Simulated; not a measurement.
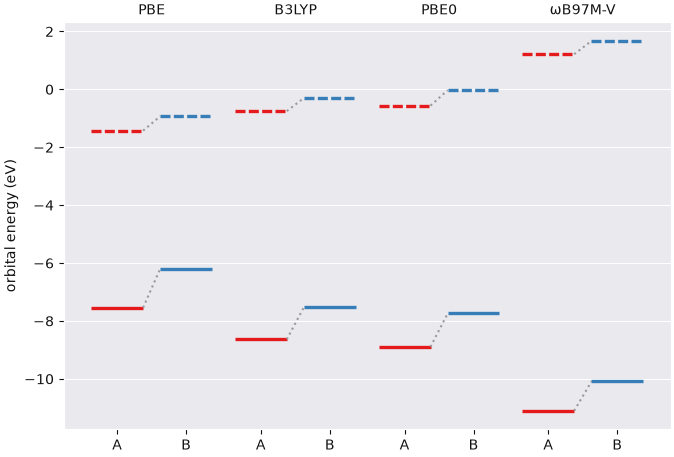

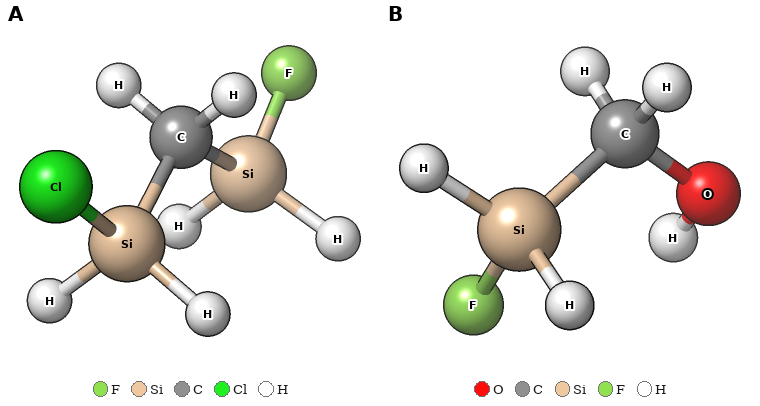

One change: A, CH₆ClFSi₂ (SMILES F[SiH2]C[SiH2]Cl), becomes B, CH₅FOSi (SMILES OC[SiH2]F). SiH₂Cl (bound through Si) on C is replaced by OH. HOMO (solid) and LUMO (dashed) computed in def2-TZVPP at PBE0-D4/def2-TZVP geometries, both minima by their frequencies, gas phase. Empty levels above zero depend strongly on the basis.

Question: What does the change do to HOMO and LUMO?

Answer: PBE: the HOMO rises by 1.35 eV, the LUMO rises by 0.50 eV, and the separation goes from 6.11 to 5.26 eV. B3LYP: the HOMO rises by 1.12 eV, the LUMO rises by 0.46 eV, and the separation goes from 7.88 to 7.22 eV. PBE0: the HOMO rises by 1.15 eV, the LUMO rises by 0.54 eV, and the separation goes from 8.33 to 7.71 eV. ωB97M-V: the HOMO rises by 1.01 eV, the LUMO rises by 0.46 eV, and the separation goes from 12.32 to 11.76 eV.

Question: Do the functionals agree on the effect?

Answer: They agree on the direction for both levels; the HOMO shift lies between 1.01 and 1.35 eV and the LUMO shift between 0.46 and 0.54 eV, while the separations themselves differ by up to 6.5 eV between functionals.

Known limits of this run: one conformer of each flexible molecule.
